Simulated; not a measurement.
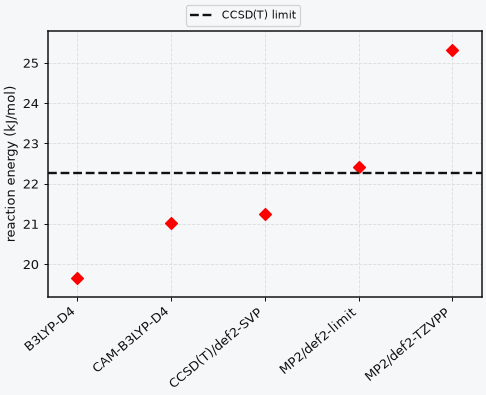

Electronic reaction energy of SnNH₃S ([NH2][Sn][SH]) [singlet] + SiH₂OBrCl (O[SiH](Cl)Br) → SnH₂SO ([OH][Sn][SH]) [singlet] + SiNH₃BrCl (N[SiH](Cl)Br) (SMILES in brackets) at several levels (functionals in def2-TZVPP unless a basis is named), isolated molecules at PBE0-D4 triple-zeta geometries, minima by their frequencies, no zero-point or thermal terms. The line is frozen-core CCSD(T) at the basis limit (MP2 extrapolated from triple and quadruple zeta, plus CCSD(T) less MP2 in a smaller set). The distance of CCSD(T)/def2-SVP and MP2/def2-TZVPP to the limit includes basis error. Core potentials past Kr.

### What range do the values span, the line included?

From 19.7 kJ/mol (B3LYP-D4) to 25.3 kJ/mol (MP2/def2-TZVPP).

### Give the values.

```csv
level,kJ/mol,less CCSD(T) limit
B3LYP-D4,19.7,−2.6
CAM-B3LYP-D4,21.0,−1.2
CCSD(T)/def2-SVP,21.3,−1.0
MP2/def2-limit,22.4,0.2
MP2/def2-TZVPP,25.3,3.1
CCSD(T) limit,22.3,0.0
```

Note: no scalar relativity up to krypton; outer-core shells are correlated without core-valence functions, which makes the correlated values less sure; spin-orbit coupling is left out, and with Sn it can shift these values.
